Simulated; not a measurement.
## TePtS monolayer, Janus: vibrational entropy S against temperature, fitted and tested on a withheld row

System: TePtS monolayer, Janus, 1 Pt, 1 S and 1 Te in the cell. Cell as run: a = 3.732, b = 3.732, c = 30.000 Å, angles 90.0, 90.0, 120.0°, 3 atoms. From the study “Lattice dynamics of TePtS monolayer, Janus”.

Method: DFT LDA, scalar-relativistic, plane waves, PAW. Settings shared by all rows: cutoff 420 eV, 12×12×1 k-mesh, 6×6×1 q-mesh, fixed occupations. Values taken over the cell's volume include its vacuum. The program's warnings: phonon interpolation lacks quadrupole term and vibrations at or below zero. Without the field, the optical modes at Γ span 177 to 301 cm⁻¹. In a sheet or slab the interpolated bending branch near Γ is rough, since the rotational sum rule isn't imposed. Spin-orbit coupling is left out, which can matter for the heavy elements here. The starting cell was built on a prototype and not taken from a measurement. These are harmonic frequencies at zero temperature: anharmonic shifts, linewidths and thermal expansion are left out.

Harmonic thermodynamic functions per atom, from the density of states. Interpolated from a 6×6×1 q mesh.

The table, with one value held back:

```csv
temperature (K),vibrational entropy S (J/mol-atom/K)
0,0.00
100,12.07
200,24.79
300,33.84
400,40.61
500,?
600,50.43
700,54.20
800,57.49
900,60.40
1000,63.00
```

**Question.** Choose a law, fit it, and give the withheld vibrational entropy S (temperature = 500 K).

**Law.** At high temperature the harmonic entropy is S = 3R [ln(T/θ₀) + 1] + b/T², with kθ₀ the geometric mean of ħω, so S − 3R ln T is a straight line in 1/T² (3R = 24.943 J/(mol K), T in K). Only rows from 300 K up are used. In symbols, S − 3R ln T = c0 + c1 (10⁴/T²), with vibrational entropy S in J/mol-atom/K.

**Fit.** Least squares on 7 rows: the means are 0.0371096 for 10⁴/T² and -109.062 for S − 3R ln T; the sums about the means are Sxx = 0.00829651 and Sxy = 0.0711721. So c1 = Sxy/Sxx = 8.5786 and c0 = -109.062 − c1 × 0.0371096 = -109.38.

```
temperature (K)    10⁴/T²  S − 3R ln T  computed     fit  computed − fit
            300   0.11111    -108.4317     33.84  33.845          -0.005
            400    0.0625    -108.8375     40.61  40.604           0.006
            600  0.027778    -109.1312     50.43  50.419           0.011
            700  0.020408    -109.2062     54.20  54.201          -0.001
            800  0.015625    -109.2469     57.49  57.491          -0.001
            900  0.012346    -109.2749     60.40  60.401          -0.001
           1000      0.01    -109.3029     63.00  63.009          -0.009
```

The intercept is 3R (1 − ln θ₀), so θ₀ = exp(1 − c0/3R) = 218 K, or 152 cm⁻¹.

**Prediction.** At temperature = 500 K, 10⁴/T² = 0.04, the fit gives S − 3R ln T = -109.0369, so the law predicts 45.977 J/mol-atom/K. The computed value is 45.99 J/mol-atom/K, 0.013 above the prediction (under 0.1 % of it). The row lies between fitted rows, so this is an interpolation.

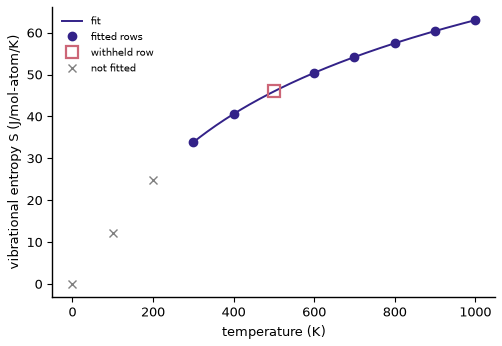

The rows, the fitted law and the withheld row.

Cost of the run (DFPT phonons, LDA, TePtS, 3 atoms, k-mesh 12×12×1, cutoff 420 eV, q-mesh 6×6×1): 12 min of wall time on 8 threads of Arm Neoverse V1, shared host.

[Logs are printed without paths, hosts, clocks, repeated set-up lines and the standing remarks that a program may print on its own settings, such as how far it seeks lower states.]

[Hosts, paths, dates, database ids (printed as entryN), source tags and the programs' standing remarks are cut or masked in the printed files.]
